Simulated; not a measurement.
# MgCd3O4: further runs on a relaxed guess

Aim: for this structure of MgCd3O4, see whether it has a gap, which orbitals make up the states near it and how charge is shared, tighten the relaxation, test it by its phonons and see how the gap depends on the functional.

Computed with an electronic-structure code (DFT PBE, scalar-relativistic, plane waves, PAW, unless a step names another level, unless a step's input says otherwise).

1 further run of the same task is left out (set aside as unsound or not needed).

## (1) The starting structure

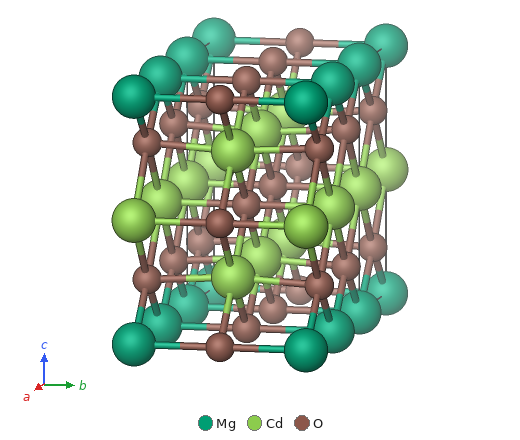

Start, viewed slightly off an axis; magnesium teal, cadmium green, oxygen brown. 3×1×1 cells are drawn. Atoms on the faces are drawn again on the opposite ones.

Coordinates:

```xyz
8
Lattice="3.2759 0.0000 0.0000 0.0000 4.6667 0.0000 0.0000 0.0000 6.6427" Properties=species:S:1:pos:R:3 pbc="T T T"
Mg    0.0000    0.0000    0.0000
Cd    1.6379    2.3334    1.6238
Cd    0.0000    0.0000    3.3214
Cd    1.6379    2.3334    5.0189
O     0.0000    2.3334    0.0000
O     1.6379    0.0000    1.4861
O     0.0000    2.3334    3.3214
O     1.6379    0.0000    5.1566
```

The cell was relaxed beforehand at this level, from a generated guess; it needn't be the stable form of this composition. At a tolerance of 0.05 Å it has space group Pmmm (No. 47); it has 12.69 Å³/atom, an uncorrected energy of -1.37 eV/atom over the elements.

## (2) Static run: bands, density of states and charges

The input, input.yaml:

```yaml
crystal:
  lattice:
    - [3.2758851, 0.0, 0.0]
    - [0.0, 4.6667382, 0.0]
    - [0.0, 0.0, 6.6427252]
  atoms:
    - { symbol: Mg, position: [0.0, 0.0, 0.0] }
    - { symbol: Cd, position: [0.5, 0.5, 0.244454] }
    - { symbol: Cd, position: [0.0, 0.0, 0.5] }
    - { symbol: Cd, position: [0.5, 0.5, 0.755546] }
    - { symbol: O, position: [0.0, 0.5, 0.0] }
    - { symbol: O, position: [0.5, 0.0, 0.223718] }
    - { symbol: O, position: [0.0, 0.5, 0.5] }
    - { symbol: O, position: [0.5, 0.0, 0.776282] }
basis:
  ecutwfc: 420
kpoints:
  mp_grid: { grid: [12, 8, 6] }
  band_path:
    path:
      - [[0.0, 0.0, 0.0], [0.5, 0.0, 0.0], [0.5, 0.5, 0.0], [0.0, 0.5, 0.0], [0.0, 0.0, 0.0], [0.0, 0.0, 0.5], [0.5, 0.0, 0.5], [0.5, 0.5, 0.5], [0.0, 0.5, 0.5], [0.0, 0.0, 0.5]]
      - [[0.5, 0.0, 0.0], [0.5, 0.0, 0.5]]
      - [[0.0, 0.5, 0.0], [0.0, 0.5, 0.5]]
      - [[0.5, 0.5, 0.0], [0.5, 0.5, 0.5]]
    npoints: 14
hamiltonian:
  xc: pbe
scf:
  occupations: { method: gaussian, width: 0.1 }
  n_extra_bands: 20
output:
  forces: true
  stress: true
  eigenvalues: true
  populations: true
  dos: { projected: true, de: 0.02, nscf_kmesh: { grid: [15, 10, 8] } }
  bader: true
  write_density: true
  write_potential: true
  elf: true
  volumetric_format: npy
```

Started as:

```
dft run input.yaml --threads 4 --pin off --max-ram 8192MiB --backend cpu --events-out ev --progress --plain --runs-dir out
```

Log:

```text
Warning: RAYON_NUM_THREADS=4 ignored (pool sized by the plan → 4); use --threads N
scf.n_extra_bands = 20 over 47 filled bands (N_el = 94.0): the run solves 67 bands
Engine: dft, aarch64-unknown-linux-gnu
Pseudopotentials: kind: paw
Pseudopotential: Mg, paw, valence charge 10, recommended cutoff 420 eV (normal), Mg.paw
Pseudopotential: Cd, paw, valence charge 20, recommended cutoff 420 eV (normal), Cd.paw
Pseudopotential: O, paw, valence charge 6, recommended cutoff 420 eV (normal), O.paw
Functional definition: PBE
  parameter kappa = 0.804
  parameter beta = 0.06672455060314922
  exchange = pbe_x(kappa = kappa, mu = beta*pi^2/3)
  correlation = pbe_c(beta = beta)
Crystal: 8 atoms, lattice volume = 101.552 Å³
Basis set: ecut = 420 eV, 2011 PW (Γ), exchange–correlation on 48×64×90 points (8 copies of the dense FFT grid, shifted against one another)
Bands: 67, of which v1, the nominal top of the filled ones, is band 47 counted from 1 (46 counted from 0)
Symmetry: 8 space group operations
Space group: Pmmm (ITA 47), of the structure as read, at distance tolerance 4.7e-5 Å
k-points: 140 of 576
Non-local potential: Mg, projectors of the file, l = 0: 3, l = 1: 2, l = 2: 1
Non-local potential: Cd, projectors of the file, l = 0: 3, l = 1: 2, l = 2: 2, l = 3: 1
Non-local potential: O, projectors of the file, l = 0: 2, l = 1: 2, l = 2: 1
PAW form: soft (Blöchl's): semilocal exchange-correlation on the pseudo side does not see the compensation charge
PAW one-centre angular grid: Mg, 110 points (default); XC on 64 Gauss nodes
PAW one-centre angular grid: Cd, 590 points (default); XC on 64 Gauss nodes
PAW one-centre angular grid: O, 110 points (default); XC on 64 Gauss nodes
Initial density: superposition of atomic densities (neutral atoms: chi_scale 0, normalization atom), corrected by the library's trained network
Initial wavefunctions: pseudopotential atomic-orbital guess
Functional: x = pbe(κ = 0.804, μ = 0.2195149727645171), c = pbe(β = 0.06672455060314922)
SCF iter   1: F=—  HF=-28957.988532 eV  |F-HF|=—  |Δ(HF+E_count)|=         —  Δρ=1.41e-3  dr2=1.67e-3  ethr=1.77e-3  ⟨swp⟩=5.2  Hψ=33436  notcnv=0  defer=869
preconditioner: auto → Resta (q_TF=auto, 2.693 Å⁻¹)  ε∞=3.9  [insulator: Δε(μ)=0.377 eV  Ē_g=17.072 eV  σ=0.100 eV  W_gap=0.84  n_scr=34 (ndim 8)  ℏωp=29.0 eV  f_vac=0.000  D(μ)=0.11/eV (n_scr^D=0)  ε∞_Penn≈3.9]
SCF iter   2: F=—  HF=-28957.990076 eV  |F-HF|=—  |Δ(HF+E_count)|=   1.54e-3  Δρ=5.93e-4  dr2=3.77e-4  ethr=1.77e-6  ⟨swp⟩=2.4  Hψ=15105  notcnv=0  defer=1050
SCF iter   3: F=—  HF=-28957.990173 eV  |F-HF|=—  |Δ(HF+E_count)|=   9.70e-5  Δρ=1.65e-4  dr2=4.72e-5  ethr=4.01e-7  ⟨swp⟩=2.1  Hψ=8820  notcnv=0  defer=1050
SCF iter   4: F=—  HF=-28957.990091 eV  |F-HF|=—  |Δ(HF+E_count)|=   8.24e-5  Δρ=4.83e-5  dr2=3.91e-6  ethr=5.03e-8  ⟨swp⟩=2.0  Hψ=12096  notcnv=0  defer=1050
SCF iter   5: F=—  HF=-28957.990090 eV  |F-HF|=—  |Δ(HF+E_count)|=   7.68e-7  Δρ=1.52e-5  dr2=1.79e-7  ethr=4.16e-9  ⟨swp⟩=2.8  Hψ=12325  notcnv=0  defer=1050
SCF iter   6: F=-28957.990090 eV  HF=-28957.990090 eV  |F-HF|=5.31e-10  |Δ(HF+E_count)|=   3.54e-8  Δρ=4.03e-6  dr2=1.47e-8  ethr=1.06e-10  ⟨swp⟩=14.5  Hψ=67295  notcnv=0
SCF 1 converged in 6 iterations: F = -28957.990090 eV  dr2 = 1.47e-8
NSCF: frozen V_eff on 172 k-points
NSCF: frozen V_eff on 240 k-points
SCF converged after 6 iterations
Free energy (F): -28957.990090 eV
Harris-Foulkes:  -28957.990090 eV  (|F-HF|=5.31e-10)
Internal energy: -28957.989549 eV  (E = F + TS)
E sigma→0 (E₀):  -28957.989819 eV
Entropy (-TS):   -0.000541 eV (-0.068 meV/atom)
Fermi energy:    11.443991 eV
--- Per-component energies (eV) ---
  E_band       = -1433.699299
  E_kinetic    = 2290.182954
  E_local      = -11233.425708  (includes V_loc(G=0)·N_el)
  E_nonlocal   = 394.117217
  E_hartree    = 4997.353207
  E_xc         = -854.345573
  E_vxc        = -1079.070264  (∫ρ·V_xc dr)
  E_paw        = -13179.669720  (= ΣΔE_a)
  E_vpaw       = -1800.220876  (= ΣTr[D̂ρ^β])
  E_aug_tail   = 0.009596  (compensation charges beyond the density's cutoff)
  E_ewald      = -11372.211521
  E_smearing   = -0.000541  (= −TS)
  E_closure    = 0.000000  (closes the sum)
  Σ components = -28957.990090   (vs F -28957.990090, Δ=0.00e0)
--- Forces (eV/Å), atoms counted from 1 ---
  atom   1  Mg     0.00000000     0.00000000     0.00000000
  atom   2  Cd     0.00000000     0.00000000     0.00095420
  atom   3  Cd     0.00000000     0.00000000     0.00000000
  atom   4  Cd     0.00000000     0.00000000    -0.00095420
  atom   5  O      0.00000000     0.00000000     0.00000000
  atom   6  O      0.00000000     0.00000000    -0.00155726
  atom   7  O      0.00000000     0.00000000     0.00000000
  atom   8  O      0.00000000     0.00000000     0.00155726
  max |Σ_I F_I| component: 1.58e-30 eV/Å
--- Stress (GPa, compression-positive) ---
       -0.006382       0.000000       0.000000
        0.000000       0.044964       0.000000
        0.000000       0.000000      -0.006250
  P = ⅓ Tr σ = 0.0108 GPa (0.108 kbar)
--- Band table (eV; the first three rows and the last of 140) ---
  k-point 0: bands = ["-89.6164", "-89.0979", "-89.0976", "-62.6276", "-50.7354", "-50.6957", "-50.6919", "-50.2000", "-50.1984", "-50.1981", "-50.1976", "-50.1975", "-50.1907", "-29.4013", "-29.3885", "-29.3547", "-6.0975", "-5.5608", "-5.2895", "-5.1803", "3.8520", "3.9107", "4.1561", "4.1847", "4.3143", "4.3352", "4.3743", "4.3859", "4.6176", "4.9714", "4.9969", "5.0393", "5.0485", "5.2233", "5.2817", "6.9643", "7.5144", "7.8626", "8.8739", "9.0579", "9.0698", "9.1120", "10.0126", "10.0186", "10.1260", "10.2146", "11.2510", "11.2511", "15.0487", "16.6761", "17.4619", "19.5743", "20.1640", "20.2602", "20.4558", "21.5404", "21.8682", "23.9494", "24.5128", "24.5272", "25.6769", "26.1848", "26.6439", "26.9578", "27.3775", "29.3703", "29.5279"]
  k-point 1: bands = ["-89.6164", "-89.0979", "-89.0976", "-62.6276", "-50.7354", "-50.6957", "-50.6919", "-50.1994", "-50.1983", "-50.1980", "-50.1976", "-50.1975", "-50.1913", "-29.4013", "-29.3885", "-29.3547", "-6.0676", "-5.5972", "-5.3051", "-5.1636", "3.8468", "3.9813", "4.1824", "4.2008", "4.3161", "4.3430", "4.3866", "4.4068", "4.6279", "4.9374", "4.9656", "4.9723", "5.0444", "5.1971", "5.2582", "7.0697", "7.5779", "7.8853", "8.6057", "8.9731", "9.1618", "9.3021", "9.5812", "10.0401", "10.1251", "10.1901", "11.1580", "11.7675", "15.0156", "16.2908", "18.0916", "19.3189", "19.5056", "20.3882", "21.2989", "21.6526", "21.8039", "23.9057", "24.5715", "24.7318", "25.2020", "25.7129", "26.6451", "26.9118", "27.7206", "28.5637", "29.1321"]
  k-point 2: bands = ["-89.6164", "-89.0979", "-89.0977", "-62.6276", "-50.7354", "-50.6957", "-50.6919", "-50.1982", "-50.1980", "-50.1979", "-50.1977", "-50.1976", "-50.1927", "-29.4013", "-29.3885", "-29.3547", "-5.9855", "-5.6974", "-5.3144", "-5.1466", "3.8541", "4.1310", "4.1786", "4.2917", "4.3428", "4.3575", "4.3879", "4.4984", "4.6524", "4.7832", "4.7961", "4.9557", "5.0529", "5.1344", "5.2068", "7.3393", "7.7411", "7.9768", "8.2115", "8.7752", "8.9377", "9.4056", "9.4765", "10.0109", "10.1227", "10.2330", "10.9270", "12.6432", "14.5474", "16.2990", "18.5261", "19.0581", "19.4125", "20.5768", "20.9196", "22.0490", "22.8550", "23.8805", "23.9885", "24.6818", "25.0660", "25.7538", "26.0000", "26.6474", "27.7707", "27.9742", "28.4660"]
  k-point 139: bands = ["-89.6159", "-89.0974", "-89.0973", "-62.6269", "-50.7455", "-50.6948", "-50.6912", "-50.2087", "-50.2084", "-50.1972", "-50.1970", "-50.1957", "-50.1930", "-29.4005", "-29.3861", "-29.3694", "-5.5140", "-5.2335", "-5.2075", "-5.0406", "3.7071", "3.7457", "3.9768", "4.0046", "4.0487", "4.2182", "4.2311", "4.2721", "4.6110", "4.7052", "4.7638", "4.8195", "4.9729", "4.9908", "5.0935", "6.9503", "7.5869", "7.8174", "7.8384", "9.2751", "9.5038", "9.5361", "9.6203", "9.7234", "10.2555", "10.5861", "10.8721", "16.5716", "17.3030", "17.5512", "17.8377", "18.0353", "18.1373", "18.9063", "20.1983", "20.7017", "20.7668", "21.6075", "22.5664", "23.1938", "23.3767", "23.7162", "24.7317", "27.5206", "29.0220", "29.3495", "29.8526"]
--- Löwdin populations: 8 sites ---
  site symbol       q [e]
     0     Mg      8.4993
     1     Cd     18.6359
     2     Cd     18.6677
     3     Cd     18.6359
     4      O      7.2301
     5      O      7.2303
     6      O      7.1698
     7      O      7.2303
  spilling = 0.007455 (of n_electrons = 94.000000)
--- Bader charges: 8 sites ---
  site symbol  charge [e]  shift [e]
     0     Mg      1.7254     0.0019
     1     Cd      1.1666     0.0029
     2     Cd      1.1478     0.0022
     3     Cd      1.1666     0.0029
     4      O     -1.3313     0.0017
     5      O     -1.3512     0.0008
     6      O     -1.1728     0.0028
     7      O     -1.3512     0.0008
  estimated error of the sums over rays = 3.1e-4 e
```

Run time: 51 s. Hardware: 4 threads of Arm Neoverse V1, shared host; peak memory 1.2 GiB.

Site by site:

```tsv
atom	Löwdin electrons	Bader charge (e)	Bader volume (Å³)
Mg1	8.50	+1.73	5.4
Cd2	18.64	+1.17	14.1
Cd3	18.67	+1.15	14.9
Cd4	18.64	+1.17	14.1
O5	7.23	-1.33	13.4
O6	7.23	-1.35	13.9
O7	7.17	-1.17	11.9
O8	7.23	-1.35	13.9
```

The Löwdin counts miss 0.70 of the 94 electrons, which the atomic orbitals do not span, so they are no charges.

From bands.tsv, the levels nearest the Fermi level at the path's corners, in eV from the Fermi level:

```tsv
point	band 44	band 45	band 46	band 47	band 48	band 49	band 50	band 51
Γ	-1.43	-1.32	-1.23	-0.19	-0.19	3.60	5.23	6.02
X	-2.38	-1.98	-0.96	-0.22	3.64	3.90	4.97	6.19
S	-0.97	-0.82	-0.18	-0.10	4.12	4.42	5.70	5.95
Y	-1.07	-1.01	-0.16	-0.07	3.24	3.46	4.54	4.85
Γ	-1.43	-1.32	-1.23	-0.19	-0.19	3.60	5.23	6.02
Z	-1.52	-1.32	-1.11	-0.69	1.88	2.51	5.05	6.71
U	-1.93	-1.90	-1.73	-1.48	3.97	4.74	5.02	6.83
R	-1.72	-1.19	-0.86	-0.57	5.13	5.86	6.11	6.39
T	-0.94	-0.92	-0.76	-0.50	3.60	3.77	4.64	4.65
Z	-1.52	-1.32	-1.11	-0.69	1.88	2.51	5.05	6.71
X	-2.38	-1.98	-0.96	-0.22	3.64	3.90	4.97	6.19
U	-1.93	-1.90	-1.73	-1.48	3.97	4.74	5.02	6.83
Y	-1.07	-1.01	-0.16	-0.07	3.24	3.46	4.54	4.85
T	-0.94	-0.92	-0.76	-0.50	3.60	3.77	4.64	4.65
S	-0.97	-0.82	-0.18	-0.10	4.12	4.42	5.70	5.95
R	-1.72	-1.19	-0.86	-0.57	5.13	5.86	6.11	6.39
```

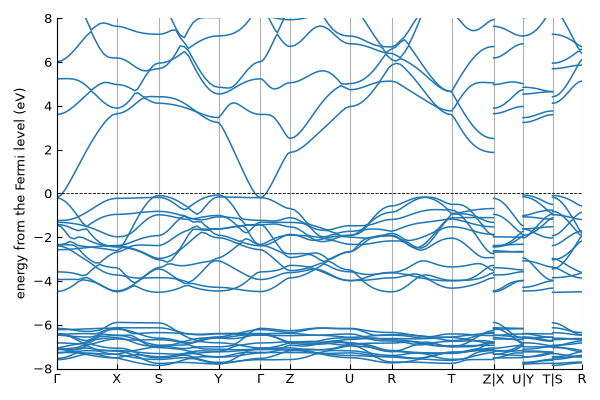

Bands along the path. Deeper bands lie below the window drawn.

States per cell in windows of 1 eV, from dos.tsv and pdos.tsv (zero at the Fermi level):

| from | to | total | Cd 5s | Cd 4d | O 2p |
| --- | --- | --- | --- | --- | --- |
| -7 | -6 | 15.51 | 0.06 | 14.65 | 0.65 |
| -6 | -5 | 0.03 | 0.00 | 0.03 | 0.00 |
| -5 | -4 | 2.43 | 0.46 | 0.36 | 1.51 |
| -4 | -3 | 5.38 | 0.70 | 0.65 | 3.56 |
| -3 | -2 | 5.51 | 0.12 | 0.30 | 4.74 |
| -2 | -1 | 7.76 | 0.07 | 0.51 | 6.95 |
| -1 | 0 | 2.92 | 0.01 | 0.35 | 2.50 |
| 0 | 1 | 0.07 | 0.03 | 0.00 | 0.02 |
| 1 | 2 | 0.28 | 0.11 | 0.00 | 0.11 |
| 2 | 3 | 0.58 | 0.26 | 0.00 | 0.21 |
| 3 | 4 | 1.25 | 0.66 | 0.01 | 0.35 |
| 4 | 5 | 2.08 | 1.04 | 0.01 | 0.42 |
| 5 | 6 | 2.20 | 1.04 | 0.01 | 0.39 |

A further 54 or so states lie below the table's range.

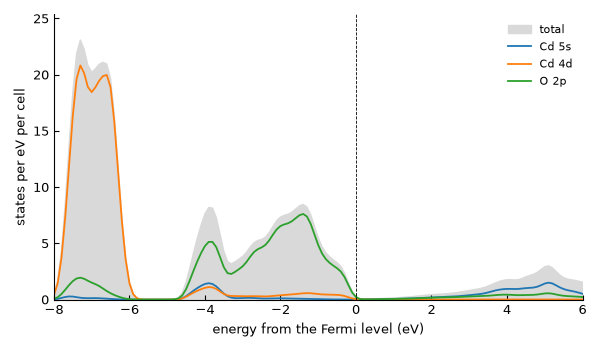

Total and projected density of states, smoothed over about 0.40 eV.

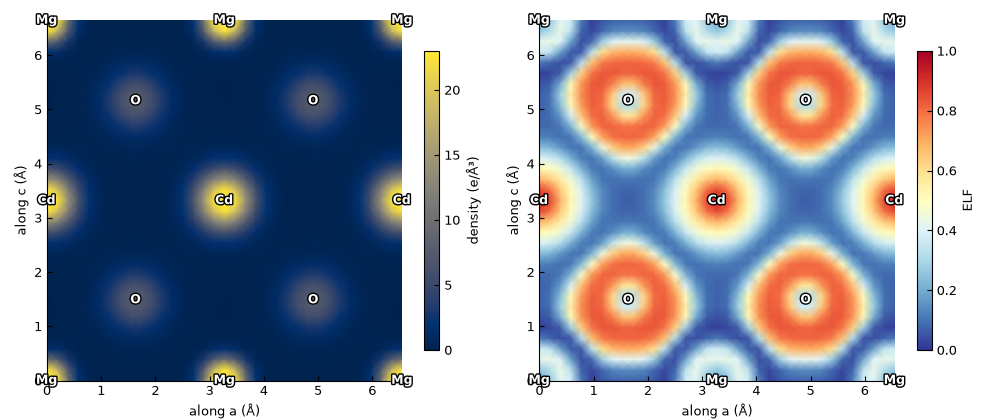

Density (left) and ELF (right) in a lattice plane of the grid's cell (edges 3.28 and 6.64 Å, at 0.000 of the third edge), which holds Mg and Cd and O. Only atoms in the plane are labelled; the density scale stops at 23.00 e/Å³. Both are smooth fields of the valence electrons: close to the nuclei they are not physical.

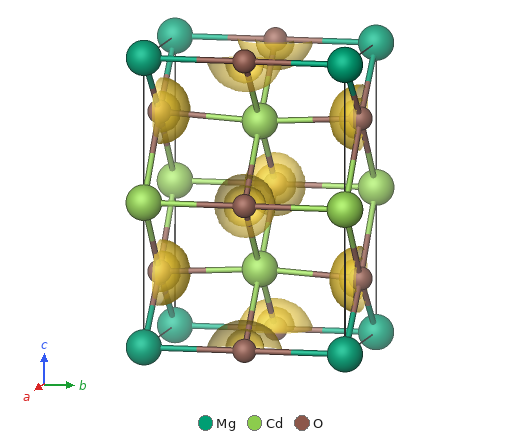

Surface of ELF = 0.79, drawn in one cell.

Maxima of ELF outside the ion cores: 0.85 in the shell around O, 0.6 Å from O.

(Continued in part 2 of 4.)
